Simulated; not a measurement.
# Cs2Cl: a trial structure relaxed, part 3 of 3

Aim: relax Cs2Cl from this start, marcasite type (Pnnm, No. 58), and see where it ends.

DFT r2SCAN, scalar-relativistic, plane waves, PAW. The steps go on from the part before.

### 4 Relaxing cell and atoms

Input file input.yaml:

```yaml
crystal:
  lattice:
    - [8.4604585393, 0.0, 0.0]
    - [0.0, 8.695829265, 0.0]
    - [0.0, 0.0, 4.936606718]
  atoms:
    - { symbol: Cs, position: [0.287379114, 0.2974258649, 0.0] }
    - { symbol: Cs, position: [0.712620886, 0.7025741351, 0.0] }
    - { symbol: Cs, position: [0.787379114, 0.2025741351, 0.5] }
    - { symbol: Cs, position: [0.212620886, 0.7974258649, 0.5] }
    - { symbol: Cl, position: [0.0, 0.0, 0.0] }
    - { symbol: Cl, position: [0.5, 0.5, 0.5] }
basis:
  ecutwfc: 500
kpoints:
  mp_grid: { grid: [6, 6, 8] }
hamiltonian:
  xc: r2scan
scf:
  occupations: { method: gaussian, width: 0.1 }
output:
  forces: true
  stress: true
  eigenvalues: true
relax:
  adjacent_minimum: "off"
  f_tol: 0.01
  max_steps: 80
  cell: { stress_tol: 0.05 }
```

Run with:

```
dft run input.yaml --threads 1 --pin off --max-ram 2560MiB --backend cpu --events-out ev --progress --plain --runs-dir out
```

Log:

```text
Warning: RAYON_NUM_THREADS=1 ignored (pool sized by the plan → 1); use --threads N
Engine: dft, x86_64-unknown-linux-gnu
Pseudopotentials: kind: paw
Pseudopotential: Cs, paw, valence charge 9, recommended cutoff 500 eV (meta_gga), Cs.paw
Pseudopotential: Cl, paw, valence charge 7, recommended cutoff 500 eV (meta_gga), Cl.paw
Functional definition: r2SCAN
  parameter k0 = 0.174
  parameter k1 = 0.065
  parameter a1 = 4.9479
  exchange = r2scan_x(k0 = k0, k1 = k1, a1 = a1)
  correlation = r2scan_c
Crystal: 6 atoms, lattice volume = 363.190 Å³
Basis set: ecut = 500 eV, 9183 PW (Γ), exchange–correlation on 256×256×160 points (64 copies of the dense FFT grid, shifted against one another)
Bands: 31, of which v1, the nominal top of the filled ones, is band 25 counted from 1 (24 counted from 0)
Symmetry: 8 space group operations
Space group: Pnnm (ITA 58), of the structure as read, at distance tolerance 7.1e-5 Å
k-points: 80 of 288
Non-local potential: Cs, projectors of the file, l = 0: 3, l = 1: 2, l = 2: 2, l = 3: 2
Non-local potential: Cl, projectors of the file, l = 0: 2, l = 1: 2, l = 2: 2
PAW form: soft (Blöchl's): semilocal exchange-correlation on the pseudo side does not see the compensation charge
PAW frozen core: Cs, regenerated for the run's functional (the file was generated under x = pbe(κ = 0.804, μ = 0.2195149727645171), c = pbe(β = 0.06672455060314922))
PAW frozen core: Cl, regenerated for the run's functional (the file was generated under x = pbe(κ = 0.804, μ = 0.2195149727645171), c = pbe(β = 0.06672455060314922))
PAW one-centre angular grid: Cs, 302 points (default); XC on 160 Gauss nodes
PAW one-centre angular grid: Cl, 302 points (default); XC on 160 Gauss nodes
Initial density: superposition of atomic densities (neutral atoms: chi_scale 0, normalization atom), corrected by the library's trained network
Initial wavefunctions: pseudopotential atomic-orbital guess
Functional: x = r2scan, c = r2scan; τ floored in thin density (d = 2e-4 eV/Å³)
SCF iter   1: F=—  HF=-24919.236231 eV  |F-HF|=—  |Δ(HF+E_count)|=         —  Δρ=3.12e-3  dr2=6.08e-2  dr2_τ=2.50e-3  ethr=1.77e-3  ⟨swp⟩=9.3  Hψ=12900  notcnv=0
preconditioner: auto → Kerker (q_TF=auto, 1.960 Å⁻¹)  [metal: Δε(μ)=0.015 eV  Ē_g=9.918 eV  σ=0.100 eV  W_gap=0.08  n_scr=46 (ndim 8)  ℏωp=12.0 eV  f_vac=0.000  D(μ)=3.66/eV (n_scr^D=10)]
SCF iter   2: F=—  HF=-24919.274124 eV  |F-HF|=—  |Δ(HF+E_count)|=   3.79e-2  Δρ=1.88e-3  dr2=3.22e-2  dr2_τ=3.87e-4  ethr=1.22e-4  ⟨swp⟩=2.0  Hψ=5485  notcnv=0  defer=82
SCF iter   3: F=—  HF=-24919.277871 eV  |F-HF|=—  |Δ(HF+E_count)|=   3.75e-3  Δρ=7.10e-4  dr2=9.32e-3  dr2_τ=2.20e-4  ethr=6.43e-5  ⟨swp⟩=2.1  Hψ=4140  notcnv=0  defer=82
SCF iter   4: F=—  HF=-24919.278444 eV  |F-HF|=—  |Δ(HF+E_count)|=   5.73e-4  Δρ=3.63e-4  dr2=2.47e-3  dr2_τ=4.90e-5  ethr=1.86e-5  ⟨swp⟩=1.8  Hψ=2649  notcnv=0  defer=82
SCF iter   5: F=—  HF=-24919.277924 eV  |F-HF|=—  |Δ(HF+E_count)|=   5.20e-4  Δρ=1.28e-4  dr2=3.01e-4  dr2_τ=2.54e-6  ethr=4.95e-6  ⟨swp⟩=2.6  Hψ=4027  notcnv=0  defer=82
SCF iter   6: F=—  HF=-24919.277867 eV  |F-HF|=—  |Δ(HF+E_count)|=   5.71e-5  Δρ=5.95e-5  dr2=4.51e-5  dr2_τ=3.79e-7  ethr=6.01e-7  ⟨swp⟩=2.1  Hψ=3286  notcnv=0  defer=82
SCF iter   7: F=—  HF=-24919.277955 eV  |F-HF|=—  |Δ(HF+E_count)|=   8.74e-5  Δρ=1.68e-5  dr2=2.14e-6  dr2_τ=2.95e-8  ethr=9.02e-8  ⟨swp⟩=2.9  Hψ=4719  notcnv=0  defer=82
SCF iter   8: F=—  HF=-24919.277958 eV  |F-HF|=—  |Δ(HF+E_count)|=   2.96e-6  Δρ=5.17e-6  dr2=2.33e-7  dr2_τ=2.23e-9  ethr=4.28e-9  ⟨swp⟩=2.0  Hψ=4185  notcnv=0  defer=82
SCF iter   9: F=-24919.277958 eV  HF=-24919.277958 eV  |F-HF|=7.21e-9  |Δ(HF+E_count)|=   3.25e-7  Δρ=1.43e-6  dr2=1.52e-8  dr2_τ=2.14e-10  ethr=2.00e-10  ⟨swp⟩=13.3  Hψ=13395  notcnv=0
SCF 1 converged in 9 iterations: F = -24919.277958 eV  dr2 = 1.52e-8
relax step   1: F+E_penalty+E_count = -24919.27795806 eV  Δ(F+E_penalty+E_count) = +0.000e0 eV  max|allowed force component| = 8.740e-3 eV/Å  Δτ_max = 0.0000 Å  P = +0.147 GPa  Ω = 363.190 Å³  (9 SCF iters, dr2 threshold 1.00e-7 eV, accepted)
Crystal: 6 atoms, lattice volume = 365.369 Å³
Basis set: ecut = 500 eV, 9217 PW (Γ), exchange–correlation on 256×256×160 points (64 copies of the dense FFT grid, shifted against one another)
Initial density: handed on by an earlier stage of this run
Initial wavefunctions: those handed on with the density
iter 1 solved again at ethr=1.03e-6 eV; its pass at ethr=3.10e-3 eV (dr2=5.15e-4 eV) is discarded
SCF iter   1: F=—  HF=-24919.275892 eV  |F-HF|=—  |Δ(HF+E_count)|=         —  Δρ=2.15e-4  dr2=2.82e-4  dr2_τ=1.04e-3  ethr=1.03e-6  ⟨swp⟩=3.0  Hψ=15527  notcnv=0
preconditioner: auto → LDOS  [metal: Δε(μ)=0.015 eV  Ē_g=9.959 eV  σ=0.100 eV  W_gap=0.09  n_scr=46 (ndim 8)  ℏωp=12.0 eV  f_vac=0.014  D(μ)=3.65/eV (n_scr^D=10)  β→1.0]
SCF iter   2: F=—  HF=-24919.281911 eV  |F-HF|=—  |Δ(HF+E_count)|=   6.02e-3  Δρ=1.03e-4  dr2=5.49e-5  dr2_τ=6.96e-6  ethr=5.63e-7  ⟨swp⟩=2.1  Hψ=4537  notcnv=0
SCF iter   3: F=—  HF=-24919.281997 eV  |F-HF|=—  |Δ(HF+E_count)|=   8.68e-5  Δρ=2.37e-5  dr2=2.58e-6  dr2_τ=4.23e-7  ethr=1.10e-7  ⟨swp⟩=2.0  Hψ=4167  notcnv=0
SCF iter   4: F=—  HF=-24919.281999 eV  |F-HF|=—  |Δ(HF+E_count)|=   2.01e-6  Δρ=5.54e-6  dr2=2.79e-7  dr2_τ=1.28e-8  ethr=5.16e-9  ⟨swp⟩=2.0  Hψ=4510  notcnv=0
SCF iter   5: F=-24919.282000 eV  HF=-24919.282000 eV  |F-HF|=3.21e-8  |Δ(HF+E_count)|=   3.01e-7  Δρ=2.48e-6  dr2=6.93e-8  dr2_τ=8.30e-10  ethr=4.37e-10  ⟨swp⟩=8.3  Hψ=12438  notcnv=0
SCF 2 converged in 5 iterations: F = -24919.282000 eV  dr2 = 6.93e-8
relax step   2: F+E_penalty+E_count = -24919.28199976 eV  Δ(F+E_penalty+E_count) = -4.042e-3 eV  max|allowed force component| = 9.080e-3 eV/Å  Δτ_max = 0.0084 Å  P = +0.101 GPa  Ω = 365.369 Å³  energy of the carried Pulay correction = -3.413e-5 eV  (5 SCF iters, dr2 threshold 2.19e-7 eV, accepted)
Crystal: 6 atoms, lattice volume = 370.809 Å³
Basis set: ecut = 500 eV, 9401 PW (Γ), exchange–correlation on 256×256×160 points (64 copies of the dense FFT grid, shifted against one another)
iter 1 solved again at ethr=9.22e-6 eV; its pass at ethr=3.10e-3 eV (dr2=4.61e-3 eV) is discarded
SCF iter   1: F=—  HF=-24919.174128 eV  |F-HF|=—  |Δ(HF+E_count)|=         —  Δρ=9.05e-4  dr2=4.48e-3  dr2_τ=2.66e-2  ethr=9.22e-6  ⟨swp⟩=2.8  Hψ=16028  notcnv=0
preconditioner: auto → LDOS  [metal: Δε(μ)=0.035 eV  Ē_g=9.939 eV  σ=0.100 eV  W_gap=0.19  n_scr=46 (ndim 8)  ℏωp=11.9 eV  f_vac=0.014  D(μ)=3.53/eV (n_scr^D=10)  β→1.0]
SCF iter   2: F=—  HF=-24919.286979 eV  |F-HF|=—  |Δ(HF+E_count)|=   1.13e-1  Δρ=4.11e-4  dr2=9.49e-4  dr2_τ=7.66e-5  ethr=8.95e-6  ⟨swp⟩=2.0  Hψ=4962  notcnv=0
SCF iter   3: F=—  HF=-24919.286965 eV  |F-HF|=—  |Δ(HF+E_count)|=   1.38e-5  Δρ=7.14e-5  dr2=1.63e-5  dr2_τ=2.45e-6  ethr=1.90e-6  ⟨swp⟩=2.0  Hψ=4167  notcnv=0
SCF iter   4: F=—  HF=-24919.287096 eV  |F-HF|=—  |Δ(HF+E_count)|=   1.31e-4  Δρ=2.12e-5  dr2=2.59e-6  dr2_τ=1.54e-7  ethr=3.25e-8  ⟨swp⟩=2.0  Hψ=4509  notcnv=0
SCF iter   5: F=—  HF=-24919.287100 eV  |F-HF|=—  |Δ(HF+E_count)|=   4.00e-6  Δρ=9.68e-6  dr2=6.23e-7  dr2_τ=2.06e-8  ethr=5.18e-9  ⟨swp⟩=2.3  Hψ=4245  notcnv=0
SCF iter   6: F=-24919.287101 eV  HF=-24919.287101 eV  |F-HF|=5.82e-8  |Δ(HF+E_count)|=   5.78e-7  Δρ=3.10e-6  dr2=1.08e-7  dr2_τ=2.17e-9  ethr=2.20e-10  ⟨swp⟩=6.9  Hψ=14349  notcnv=0
SCF 3 converged in 6 iterations: F = -24919.287101 eV  dr2 = 1.08e-7
relax step   3: F+E_penalty+E_count = -24919.28710074 eV  Δ(F+E_penalty+E_count) = -5.101e-3 eV  max|allowed force component| = 1.345e-3 eV/Å  Δτ_max = 0.0503 Å  P = +0.002 GPa  Ω = 370.809 Å³  energy of the carried Pulay correction = -1.195e-4 eV  (6 SCF iters, dr2 threshold 1.10e-7 eV, accepted)
Basis set: ecut = 500 eV, 9401 PW (Γ), exchange–correlation on 256×256×144 points (64 copies of the dense FFT grid, shifted against one another)
Initial wavefunctions: pseudopotential atomic-orbital guess (no wavefunctions were taken with the density)
iter 1 solved again at ethr=7.85e-8 eV; its pass at ethr=3.10e-3 eV (dr2=3.92e-5 eV) is discarded
SCF iter   1: F=—  HF=-24919.287075 eV  |F-HF|=—  |Δ(HF+E_count)|=         —  Δρ=1.62e-5  dr2=1.75e-7  dr2_τ=2.64e-7  ethr=7.85e-8  ⟨swp⟩=4.3  Hψ=20816  notcnv=0
preconditioner: auto → LDOS  [metal: Δε(μ)=0.035 eV  Ē_g=9.947 eV  σ=0.100 eV  W_gap=0.19  n_scr=46 (ndim 8)  ℏωp=11.9 eV  f_vac=0.014  D(μ)=3.55/eV (n_scr^D=10)  β→1.0]
SCF iter   2: F=—  HF=-24919.287223 eV  |F-HF|=—  |Δ(HF+E_count)|=   1.47e-4  Δρ=2.54e-6  dr2=4.57e-8  dr2_τ=2.31e-9  ethr=3.50e-10  ⟨swp⟩=2.4  Hψ=4561  notcnv=0
SCF iter   3: F=—  HF=-24919.287223 eV  |F-HF|=—  |Δ(HF+E_count)|=   2.66e-8  Δρ=1.51e-6  dr2=1.76e-8  dr2_τ=1.27e-9  ethr=9.14e-11  ⟨swp⟩=2.0  Hψ=4188  notcnv=0
SCF iter   4: F=—  HF=-24919.287223 eV  |F-HF|=—  |Δ(HF+E_count)|=  2.29e-10  Δρ=4.55e-7  dr2=1.66e-9  dr2_τ=8.46e-11  ethr=3.53e-11  ⟨swp⟩=2.0  Hψ=4188  notcnv=0
SCF iter   5: F=—  HF=-24919.287223 eV  |F-HF|=—  |Δ(HF+E_count)|=   4.00e-9  Δρ=9.87e-8  dr2=6.08e-11  dr2_τ=3.56e-12  ethr=3.33e-12  ⟨swp⟩=2.1  Hψ=4113  notcnv=0
SCF iter   6: F=-24919.287223 eV  HF=-24919.287223 eV  |F-HF|=3.64e-12  |Δ(HF+E_count)|=  8.73e-11  Δρ=3.87e-8  dr2=8.02e-12  dr2_τ=3.20e-13  ethr=1.00e-12  ⟨swp⟩=8.6  Hψ=11305  notcnv=0
SCF 4 converged in 6 iterations: F = -24919.287223 eV  dr2 = 8.02e-12
relax step   4: F+E_penalty+E_count = -24919.28722262 eV  Δ(F+E_penalty+E_count) = -1.219e-4 eV  max|allowed force component| = 1.402e-3 eV/Å  Δτ_max = 0.0000 Å  P = +0.002 GPa  Ω = 370.809 Å³  stress off target by 1.88e-2 GPa  SCF on the basis re-selected at this cell (its energy is not comparable with the rows above)  (6 SCF iters)
basis re-selected at this cell: Δ(F+E_penalty+E_count) = -1.219e-4 eV, ΔP = -0.000 GPa vs the last step (what re-selecting the basis moved, of the pressure what is left beyond the Pulay correction that the steps carried, after the strain that the cell walked since its last selection, with what the two solves' SCF thresholds leave and, on support functions, any second-order correction that the steps lacked; it is no measure of the basis error at this ecutwfc). The dense FFT grid was sized anew with the basis: this SCF ran on 64×64×36 points, the steps before it on 64×64×40, so part of this shift can come from that change (see relax.cell in the input reference). This SCF's stress stands 1.88e-2 GPa from its target on what of the cell is left free (relax.cell.stress_tol is 5.00e-2 GPa) and its largest allowed force component is 1.40e-3 eV/Å (relax.f_tol is 1.00e-2 eV/Å): within both
SCF converged after 6 iterations
Free energy (F): -24919.287223 eV
Harris-Foulkes:  -24919.287223 eV  (|F-HF|=3.64e-12)
Internal energy: -24919.269481 eV  (E = F + TS)
E sigma→0 (E₀):  -24919.278352 eV
Entropy (-TS):   -0.017741 eV (-2.957 meV/atom)
Fermi energy:    4.361015 eV
--- Per-component energies (eV) ---
  E_band       = -380.206415
  E_kinetic    = 889.448173
  E_local      = -2062.270746  (includes V_loc(G=0)·N_el)
  E_nonlocal   = 173.598738
  E_hartree    = 733.292429
  E_xc         = -857.344889
  E_vxc        = -819.512058  (∫ρ·V_xc dr)
  E_paw        = -21706.152870  (= ΣΔE_a)
  E_vpaw       = -69.614561  (= ΣTr[D̂ρ^β])
  E_aug_tail   = 0.000073  (compensation charges beyond the density's cutoff)
  E_vtau       = 41.559144  (kinetic-family band-sum trace: ∫τ·v_τ [+ j·A + Jᵃ·Aᵃ] dr)
  E_ewald      = -2089.767093
  E_core_change = -0.073297  (= ΣΔE_core)
  E_smearing   = -0.017741  (= −TS)
  E_closure    = -0.000000  (closes the sum)
  Σ components = -24919.287223   (vs F -24919.287223, Δ=0.00e0)
--- Forces (eV/Å), atoms counted from 1 ---
  atom   1  Cs     0.00140206     0.00060718    -0.00000000
  atom   2  Cs    -0.00140206    -0.00060718     0.00000000
  atom   3  Cs     0.00140206    -0.00060718    -0.00000000
  atom   4  Cs    -0.00140206     0.00060718     0.00000000
  atom   5  Cl    -0.00000000    -0.00000000    -0.00000000
  atom   6  Cl     0.00000000     0.00000000     0.00000000
  max |Σ_I F_I| component: 4.34e-19 eV/Å
--- Stress (GPa, compression-positive) ---
        0.010149      -0.000000      -0.000000
       -0.000000       0.014513      -0.000000
       -0.000000      -0.000000      -0.018847
  P = ⅓ Tr σ = 0.0019 GPa (0.019 kbar)
--- Band table (eV; the first three rows and the last of 80) ---
  k-point 0: bands = ["-20.3407", "-20.3206", "-20.3205", "-20.3114", "-13.0729", "-13.0243", "-6.9344", "-6.9020", "-6.9007", "-6.8101", "-6.7645", "-6.7276", "-6.7273", "-6.7011", "-6.6884", "-6.6857", "-6.6856", "-6.6813", "-1.0229", "-1.0222", "-0.8528", "-0.7413", "-0.7412", "-0.7312", "3.0663", "4.9598", "5.2533", "5.2681", "5.2707", "6.0508", "6.6552"]
  k-point 1: bands = ["-20.3380", "-20.3193", "-20.3192", "-20.3109", "-13.0708", "-13.0259", "-6.9222", "-6.8896", "-6.8883", "-6.8468", "-6.7644", "-6.7642", "-6.7497", "-6.7356", "-6.6946", "-6.6870", "-6.6870", "-6.6836", "-0.9992", "-0.9986", "-0.8739", "-0.7524", "-0.7442", "-0.7441", "3.2185", "4.9609", "5.3194", "5.3218", "5.3797", "6.2149", "6.5606"]
  k-point 2: bands = ["-20.3311", "-20.3160", "-20.3159", "-20.3103", "-13.0649", "-13.0306", "-6.8925", "-6.8885", "-6.8565", "-6.8555", "-6.8466", "-6.8464", "-6.7881", "-6.7535", "-6.7226", "-6.7137", "-6.6977", "-6.6976", "-0.9436", "-0.9430", "-0.9130", "-0.8049", "-0.7563", "-0.7563", "3.6291", "4.9774", "5.4538", "5.4555", "5.5753", "6.0664", "6.6685"]
  k-point 79: bands = ["-20.3150", "-20.3150", "-20.3117", "-20.3117", "-13.0471", "-13.0471", "-7.0081", "-7.0081", "-6.9085", "-6.9085", "-6.7706", "-6.7706", "-6.7654", "-6.7654", "-6.7462", "-6.7462", "-6.7419", "-6.7419", "-0.9147", "-0.9147", "-0.8448", "-0.8448", "-0.8165", "-0.8165", "4.6511", "4.6511", "5.5818", "5.5818", "5.8824", "5.8824", "6.0898"]
--- Relaxed structure (3 steps of the walk, 3 accepted, 1 SCFs on fresh bases) ---
  F+E_penalty+E_count = -24919.28722262 eV   max|allowed force component| = 1.402e-3 eV/Å   (the final SCF, on the basis selected at the relaxed cell)
  cell:  # Å, volume = 370.8091 Å³
    - [8.67972559382978, 0.0, 0.0]
    - [0.0, 8.677640009763055, 0.0]
    - [0.0, 0.0, 4.923146349255614]
  atoms:
    - { symbol: Cs, position: [0.29321077124451117, 0.293802933921758, 0.0] }
    - { symbol: Cs, position: [0.7067892287554887, 0.7061970660782417, 0.0] }
    - { symbol: Cs, position: [0.7932107712445113, 0.20619706607824184, 0.5] }
    - { symbol: Cs, position: [0.2067892287554888, 0.7938029339217578, 0.5] }
    - { symbol: Cl, position: [2.7338525729919986e-19, -4.9872284261574864e-20, 0.0] }
    - { symbol: Cl, position: [0.5, 0.4999999999999999, 0.5] }
```

It took 4.1 min on 1 thread of INTEL XEON PLATINUM 8581C at 2.30GHz (Emerald Rapids), shared host; peak memory 1.7 GiB.

The steps of the relaxation:

```csv
step,E - E(step 1) (eV/cell),largest force component (eV/Å),pressure (GPa),volume (Å³)
1,0.0000,0.0087,0.15,363.19
2,-0.0040,0.0091,0.10,365.37
3,-0.0091,0.0013,0.00,370.81
4,-0.0093,0.0014,0.00,370.81
```

Step 1 is the start. Step 4 repeats the geometry before it on a plane-wave basis chosen anew for that cell, so its energy need not be comparable with the rows above.

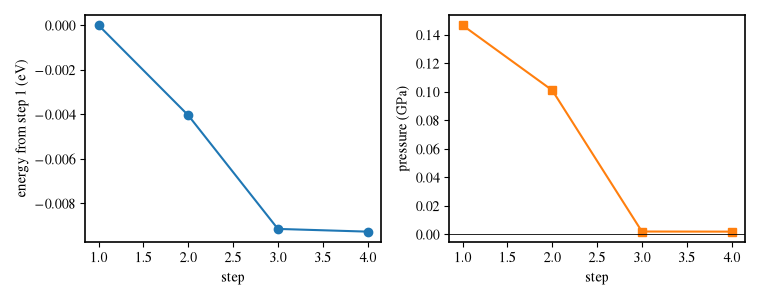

Energy and pressure along the relaxation.

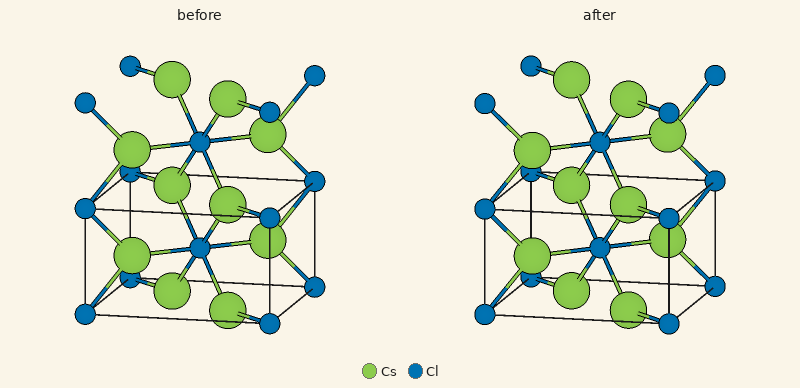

Before and after, at one scale.

|  | before | after | change |
| --- | --- | --- | --- |
| a (Å) | 8.460 | 8.680 | +2.6 % |
| b (Å) | 8.696 | 8.678 | -0.2 % |
| c (Å) | 4.937 | 4.923 | -0.3 % |
| volume (Å³/atom) | 60.53 | 61.80 | +2.1 % |
| shortest distance (Å) | 3.526 | 3.533 | +0.2 % |
| space group (0.01 Å) | Pnnm | P4_2/mnm | changed |

The run keeps the 8 symmetry operations of the start, so it could not have lowered the symmetry.

### 5 Variant: xc_grid 2, occupations.method cold, occupations.width 0.3

Input file input.yaml:

```yaml
crystal:
  lattice:
    - [8.6797255938, 0.0, 0.0]
    - [0.0, 8.6776400098, 0.0]
    - [0.0, 0.0, 4.9231463493]
  atoms:
    - { symbol: Cs, position: [0.2932107712, 0.2938029339, 0.0] }
    - { symbol: Cs, position: [0.7067892288, 0.7061970661, 0.0] }
    - { symbol: Cs, position: [0.7932107712, 0.2061970661, 0.5] }
    - { symbol: Cs, position: [0.2067892288, 0.7938029339, 0.5] }
    - { symbol: Cl, position: [0.0, 0.0, 0.0] }
    - { symbol: Cl, position: [0.5, 0.5, 0.5] }
basis:
  ecutwfc: 500
  xc_grid: 2
kpoints:
  mp_grid: { grid: [6, 6, 8] }
hamiltonian:
  xc: r2scan
scf:
  occupations: { method: cold, width: 0.3 }
output:
  forces: true
  eigenvalues: true
  stress: true
```

Run with:

```
dft run input.yaml --threads 1 --pin off --max-ram 2560MiB --backend cpu --events-out ev --progress --plain --runs-dir out
```

Log (excerpt; [...] marks lines left out):

```text
Warning: RAYON_NUM_THREADS=1 ignored (pool sized by the plan → 1); use --threads N
[...]
[... 4 set-up lines as earlier in the session ...]
[...]
Crystal: 6 atoms, lattice volume = 370.809 Å³
[...]
  atom   3  Cs     0.00046733     0.00032600    -0.00000000
  atom   4  Cs    -0.00046733    -0.00032600    -0.00000000
  atom   5  Cl     0.00000000     0.00000000     0.00000000
  atom   6  Cl     0.00000000     0.00000000    -0.00000000
[...]
--- Stress (GPa, compression-positive) ---
       -0.004032      -0.000000      -0.000000
       -0.000000       0.000340      -0.000000
       -0.000000      -0.000000      -0.017380
  P = ⅓ Tr σ = -0.0070 GPa (-0.070 kbar)
--- Band table (eV; the first three rows and the last of 80) ---
[...]
```

It took 62 s on 1 thread of INTEL XEON PLATINUM 8581C at 2.30GHz (Emerald Rapids), shared host; peak memory 1.2 GiB.

```
    run     ending        energy change  pressure (GPa)  gap (eV)  force (eV/Å)  cycles     time
 step 4  converged                    0             0.0      0.00          0.00       -  4.1 min
variant  converged  -0.3 meV/atom (σ→0)             0.0      0.00          0.00       9     62 s
```

Changing the numerical grids and smearing leaves the energy as it was (-0.3 meV/atom).

### 6 Results

What follows sums up all 3 parts. Changes of volume or cell count from the first structure of part 1.

Formation energies count from the elements, computed with the same settings in runs not shown here.

| quantity | value |
| --- | --- |
| cell | a = 8.679 Å, b = 8.679 Å, c = 4.923 Å, α = 90.00°, β = 90.00°, γ = 90.00° |
| space group | P4_2/mnm (No. 136) |
| volume | 61.80 Å³/atom |
| gap on the mesh | none (metal) |
| formation energy from the elements | -1.424 eV/atom |

In words: The structure ended in another space group than at the start: Pnnm to P4_2/mnm. With -1.42 eV/atom it lies under the elements, which doesn't yet make it stable against other compounds of them. The final runs have no spin polarisation, so no magnetic state was tried and one may lie lower.
